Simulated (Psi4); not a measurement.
## Si3H6: energy and gradient calculation

- system: Si3H6, SMILES [SiH2]1[SiH2][SiH2]1
- method: HF/def2-SVP, RHF (Psi4 1.11)

The geometry comes from this level: PBE0-D4/def2-TZVP.

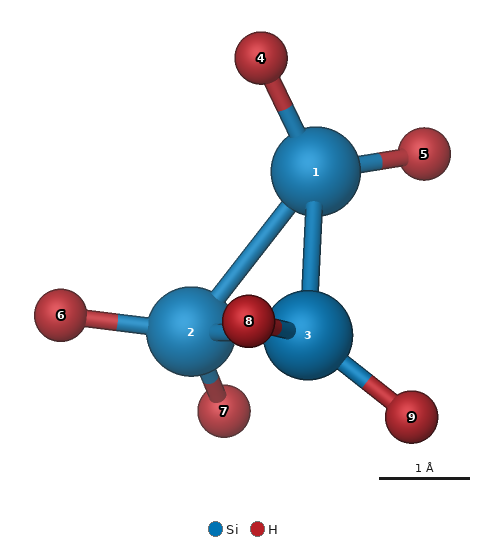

Fig. 1: The structure (ball-and-stick view, seen at a tilt; atoms are numbered from 1 in the order of the input). Bond lengths as drawn: H–Si 1.48 Å and Si–Si 2.33 Å.

The input (h6si3.py):
```python
import psi4

psi4.set_memory(1600000000)
psi4.set_num_threads(1)
psi4.core.set_output_file('output.dat', False)

m = psi4.geometry("""
0 1
Si    -1.199300    -0.172100    -0.584000
Si     0.903000     0.831000    -0.550500
Si     0.296900    -0.660200     1.133600
H     -1.471300    -1.214000    -1.604800
H     -2.386800     0.661400    -0.273000
H      1.910400     0.400500    -1.551100
H      0.993300     2.274300    -0.218200
H      0.935100    -1.999400     1.160100
H      0.018700    -0.121600     2.487900
units angstrom
symmetry c1
""")

psi4.set_options({
    'basis': 'def2-SVP',
    'scf_type': 'df',
    'damping_percentage': 30,
})

e = psi4.gradient("scf")
print('gradient / Eh bohr^-1')
print(e.np.round(6))
```

Hardware: 1 thread of Intel Xeon @ 2.50GHz (Skylake/Cascade Lake), 64 GiB of memory available, shared host.

Launch command:
```bash
python h6si3.py
```

Log:
```
gradient() will perform analytic gradient computation.

   => Loading Basis Set <=

    Name: DEF2-SVP
    Role: ORBITAL
    Keyword: BASIS

         ---------------------------------------------------------
                                   SCF
                              RHF Reference
                        1 Threads,   1525 MiB Core
         ---------------------------------------------------------

  ==> Geometry <==

    Molecular point group: c1
    Full point group: C1

    Geometry (in Angstrom), charge = 0, multiplicity = 1:

       Center              X                  Y                   Z               Mass
    ------------   -----------------  -----------------  -----------------  -----------------
         SI          -1.199479838510    -0.171709229811    -0.583730242234    27.976926534650
         SI           0.902820161490     0.831390770189    -0.550230242234    27.976926534650
         SI           0.296720161490    -0.659809229811     1.133869757766    27.976926534650
         H           -1.471479838510    -1.213609229811    -1.604530242234     1.007825032230
         H           -2.386979838510     0.661790770189    -0.272730242234     1.007825032230
         H            1.910220161490     0.400890770189    -1.550830242234     1.007825032230
         H            0.993120161490     2.274690770189    -0.217930242234     1.007825032230
         H            0.934920161490    -1.999009229811     1.160369757766     1.007825032230
         H            0.018520161490    -0.121209229811     2.488169757766     1.007825032230

  Running in c1 symmetry.

  Rotational constants: A =      0.16972  B =      0.16971  C =      0.09359 [cm^-1]
  Rotational constants: A =   5088.04014  B =   5087.82917  C =   2805.67837 [MHz]
  Nuclear repulsion =  192.610698177000444

  Charge       = 0
  Multiplicity = 1
  Electrons    = 48
  Nalpha       = 24
  Nbeta        = 24

  ==> Algorithm <==

  SCF Algorithm Type is DF.
  DIIS enabled.
  MOM disabled.
  Fractional occupation disabled.
  Guess Type is SAD.
  Energy threshold   = 1.00e-08
  Density threshold  = 1.00e-08
  Integral threshold = 1.00e-12

  ==> Primary Basis <==

  Basis Set: DEF2-SVP
    Blend: DEF2-SVP
    Number of shells: 42
    Number of basis functions: 84
    Number of Cartesian functions: 87
    Spherical Harmonics?: true
    Max angular momentum: 2

   => Loading Basis Set <=

    Name: (DEF2-SVP AUX)
    Role: JKFIT
    Keyword: DF_BASIS_SCF

  ==> Integral Setup <==

  DFHelper Memory: AOs need 0.029 GiB; user supplied 1.118 GiB.
  SCF_SUBTYPE=INCORE selected. In-core MEM_DF algorithm will be used.
  Using in-core AOs.

  ==> MemDFJK: Density-Fitted J/K Matrices <==

    J tasked:                   Yes
    K tasked:                   Yes
    wK tasked:                   No
    Memory [MiB]:              1144
    Algorithm:                 Core
    Schwarz Cutoff:           1E-12
    Mask sparsity (%):       1.4172
    Fitting Condition:        1E-10

   => Auxiliary Basis Set <=

  Basis Set: (DEF2-SVP AUX)
    Blend: DEF2-UNIVERSAL-JKFIT
    Number of shells: 150
    Number of basis functions: 492
    Number of Cartesian functions: 585
    Spherical Harmonics?: true
    Max angular momentum: 4

  Minimum eigenvalue in the overlap matrix is 6.4082762507E-03.
  Reciprocal condition number of the overlap matrix is 1.3080082405E-03.
    Using symmetric orthogonalization.

  ==> Pre-Iterations <==

  SCF Guess: Superposition of Atomic Densities via on-the-fly atomic UHF (no occupation information).

   -------------------------
    Irrep   Nso     Nmo
   -------------------------
     A         84      84
   -------------------------
    Total      84      84
   -------------------------

  ==> Iterations <==

                           Total Energy        Delta E     RMS |[F,P]|

   @DF-RHF iter SAD:  -869.47515940886069   -8.69475e+02   0.00000e+00
   @DF-RHF iter   1:  -869.91317908249505   -4.38020e-01   2.01394e-03 DIIS/ADIIS
   @DF-RHF iter   2:  -869.95318569884660   -4.00066e-02   6.99746e-04 DIIS/ADIIS/DAMP=30%
   @DF-RHF iter   3:  -869.85114310819233    1.02043e-01   3.92402e-04 DIIS/ADIIS/DAMP=30%
   @DF-RHF iter   4:  -869.96995163076531   -1.18809e-01   1.36137e-04 DIIS/ADIIS/DAMP=30%
   @DF-RHF iter   5:  -869.94517814926974    2.47735e-02   2.68467e-05 DIIS/DAMP=30%
   @DF-RHF iter   6:  -869.96392284374122   -1.87447e-02   1.61616e-05 DIIS/DAMP=30%
   @DF-RHF iter   7:  -869.95692064459797    7.00220e-03   4.07752e-06 DIIS/DAMP=30%
   @DF-RHF iter   8:  -869.95937263726705   -2.45199e-03   1.97055e-06 DIIS/DAMP=30%
   @DF-RHF iter   9:  -869.95904032014664    3.32317e-04   9.64087e-07 DIIS/DAMP=30%
   @DF-RHF iter  10:  -869.95912337023401   -8.30501e-05   3.30080e-07 DIIS/DAMP=30%
   @DF-RHF iter  11:  -869.95914382988917   -2.04597e-05   1.73960e-07 DIIS/DAMP=30%
   @DF-RHF iter  12:  -869.95915862878826   -1.47989e-05   1.38183e-07 DIIS/DAMP=30%
   @DF-RHF iter  13:  -869.95916329265401   -4.66387e-06   2.59783e-08 DIIS/DAMP=30%
   @DF-RHF iter  14:  -869.95917076551370   -7.47286e-06   7.63020e-08 DIIS/DAMP=30%
   @DF-RHF iter  15:  -869.95917608788181   -5.32237e-06   7.94381e-08 DIIS/DAMP=30%
   @DF-RHF iter  16:  -869.95917809140565   -2.00352e-06   6.08548e-08 DIIS/DAMP=30%
   @DF-RHF iter  17:  -869.95917575814951    2.33326e-06   2.76862e-08 DIIS/DAMP=30%
   @DF-RHF iter  18:  -869.95917698747496   -1.22933e-06   6.86576e-09 DIIS/DAMP=30%
   @DF-RHF iter  19:  -869.95917728947757   -3.02003e-07   1.81555e-08 DIIS/DAMP=30%
   @DF-RHF iter  20:  -869.95917748740908   -1.97932e-07   1.77856e-08 DIIS/DAMP=30%
   @DF-RHF iter  21:  -869.95917753921071   -5.18016e-08   7.11669e-09 DIIS/DAMP=30%
   @DF-RHF iter  22:  -869.95917750922752    2.99832e-08   8.02254e-09 DIIS/DAMP=30%
   @DF-RHF iter  23:  -869.95917750485603    4.37149e-09   1.47615e-08 DIIS/DAMP=30%
   @DF-RHF iter  24:  -869.95917750925389   -4.39786e-09   9.26184e-09 DIIS/DAMP=30%
  Energy and wave function converged.

  ==> Post-Iterations <==

    Orbital Energies [Eh]
    ---------------------

    Doubly Occupied:

       1A    -68.751841     2A    -68.751839     3A    -68.751774
       4A     -6.126934     5A     -6.126728     6A     -6.126727
       7A     -4.237634     8A     -4.236908     9A     -4.236907
      10A     -4.236300    11A     -4.236225    12A     -4.236224
      13A     -4.236204    14A     -4.236202    15A     -4.235974
      16A     -0.797758    17A     -0.657490    18A     -0.657486
      19A     -0.518417    20A     -0.494986    21A     -0.482447
      22A     -0.482444    23A     -0.336758    24A     -0.336746

    Virtual:

      25A      0.086901    26A      0.138535    27A      0.152799
      28A      0.157141    29A      0.157144    30A      0.214631
      31A      0.214634    32A      0.253137    33A      0.253145
      34A      0.263866    35A      0.372801    36A      0.394956
      37A      0.394957    38A      0.426399    39A      0.474938
      40A      0.474956    41A      0.477256    42A      0.477257
      43A      0.606853    44A      0.653385    45A      0.653387
      46A      0.665511    47A      0.671612    48A      0.699249
      49A      0.699255    50A      0.718138    51A      0.718144
      52A      0.750974    53A      0.771018    54A      0.795581
      55A      0.795589    56A      0.803669    57A      0.803673
      58A      0.956769    59A      0.956780    60A      1.041596
      61A      1.086402    62A      1.157034    63A      1.198489
      64A      1.198499    65A      1.232665    66A      1.232671
      67A      1.682185    68A      1.751480    69A      1.751486
      70A      1.811989    71A      1.811993    72A      1.845127
      73A      1.853804    74A      1.853808    75A      1.889693
      76A      1.924867    77A      2.021268    78A      2.021274
      79A      2.253190    80A      2.344011    81A      2.344017
      82A      2.446347    83A      2.518162    84A      2.518168

    Final Occupation by Irrep:
              A
    DOCC [    24 ]
    NA   [    24 ]
    NB   [    24 ]

  @DF-RHF Final Energy:  -869.95917750925389

   => Energetics <=

    Nuclear Repulsion Energy =            192.6106981770004438
    One-Electron Energy =               -1590.0818420999382852
    Two-Electron Energy =                 527.5119664136840356
    Total Energy =                       -869.9591775092538910

Computation Completed

Properties will be evaluated at   0.000000,   0.000000,   0.000000 [a0]

Properties computed using the SCF density matrix

 Multipole Moments:

 ------------------------------------------------------------------------------------
     Multipole            Electronic (a.u.)      Nuclear  (a.u.)        Total (a.u.)
 ------------------------------------------------------------------------------------

 L = 1.  Multiply by 2.5417464519 to convert [e a0] to [Debye]
 Dipole X            :          0.0020708           -0.0015727            0.0004981
 Dipole Y            :         -0.0044151            0.0033202           -0.0010950
 Dipole Z            :         -0.0031258            0.0023591           -0.0007667
 Magnitude           :                                                    0.0014265

 ------------------------------------------------------------------------------------

	total time  =          2 seconds =       0.03 minutes

         ------------------------------------------------------------
                                   SCF GRAD
         ------------------------------------------------------------

  ==> Geometry <==

    Molecular point group: c1
    Full point group: C1

    Geometry (in Angstrom), charge = 0, multiplicity = 1:

       Center              X                  Y                   Z               Mass
    ------------   -----------------  -----------------  -----------------  -----------------
         SI          -1.199479838510    -0.171709229811    -0.583730242234    27.976926534650
         SI           0.902820161490     0.831390770189    -0.550230242234    27.976926534650
         SI           0.296720161490    -0.659809229811     1.133869757766    27.976926534650
         H           -1.471479838510    -1.213609229811    -1.604530242234     1.007825032230
         H           -2.386979838510     0.661790770189    -0.272730242234     1.007825032230
         H            1.910220161490     0.400890770189    -1.550830242234     1.007825032230
         H            0.993120161490     2.274690770189    -0.217930242234     1.007825032230
         H            0.934920161490    -1.999009229811     1.160369757766     1.007825032230
         H            0.018520161490    -0.121209229811     2.488169757766     1.007825032230

  Nuclear repulsion =  192.610698177000444

  ==> Basis Set <==

  Basis Set: DEF2-SVP
    Blend: DEF2-SVP
    Number of shells: 42
    Number of basis functions: 84
    Number of Cartesian functions: 87
    Spherical Harmonics?: true
    Max angular momentum: 2

  ==> DFJKGrad: Density-Fitted SCF Gradients <==

    Gradient:                    1
    J tasked:                  Yes
    K tasked:                  Yes
    wK tasked:                  No
    Integrals threads:           1
    Memory [MiB]:             1144
    Schwarz Cutoff:          1E-12
    Fitting Condition:       1E-10

   => Auxiliary Basis Set <=

  Basis Set: (DEF2-SVP AUX)
    Blend: DEF2-UNIVERSAL-JKFIT
    Number of shells: 150
    Number of basis functions: 492
    Number of Cartesian functions: 585
    Spherical Harmonics?: true
    Max angular momentum: 4

  -Total Gradient:
     Atom            X                  Y                   Z
    ------   -----------------  -----------------  -----------------
       1        0.009807001172     0.001399640685     0.004768723538
       2       -0.007360287510    -0.006815769290     0.004463408089
       3       -0.002415182489     0.005356947434    -0.009270842283
       4       -0.000225545442    -0.001515192254    -0.001424162942
       5       -0.001568359996     0.001267604586     0.000559799936
       6        0.001345713082    -0.000748866848    -0.001386128105
       7       -0.000015687256     0.002016104096     0.000591266038
       8        0.000896353150    -0.001877651105    -0.000120783371
       9       -0.000464004713     0.000917182701     0.001818719104

	total time  =          1 seconds =       0.02 minutes
```

Standard output:
```
gradient / Eh bohr^-1
[[ 9.807e-03  1.400e-03  4.769e-03]
 [-7.360e-03 -6.816e-03  4.463e-03]
 [-2.415e-03  5.357e-03 -9.271e-03]
 [-2.260e-04 -1.515e-03 -1.424e-03]
 [-1.568e-03  1.268e-03  5.600e-04]
 [ 1.346e-03 -7.490e-04 -1.386e-03]
 [-1.600e-05  2.016e-03  5.910e-04]
 [ 8.960e-04 -1.878e-03 -1.210e-04]
 [-4.640e-04  9.170e-04  1.819e-03]]
```

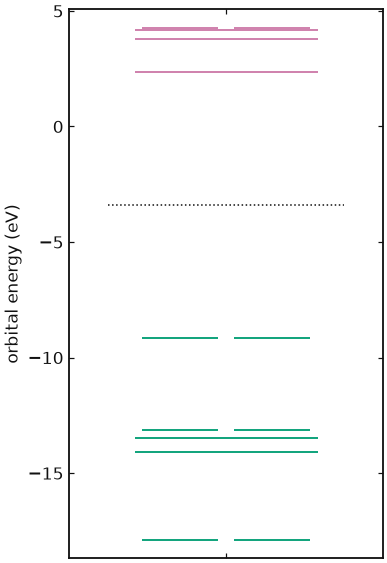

Fig. 2: Orbital energies near the frontier; the dotted line parts filled from empty levels, and levels within 0.02 eV of each other stand side by side. Highest filled −9.16 eV, lowest empty 2.36 eV, 11.52 eV apart.

Key numbers:

```tsv
quantity	value
outcome	converged
total energy	−869.959178 hartree
basis functions	84
largest force	0.565 eV/Å
HOMO	−9.16 eV
LUMO	2.36 eV
dipole moment	0.00 D
wall time	4.2 s
peak memory	0.24 GiB
```
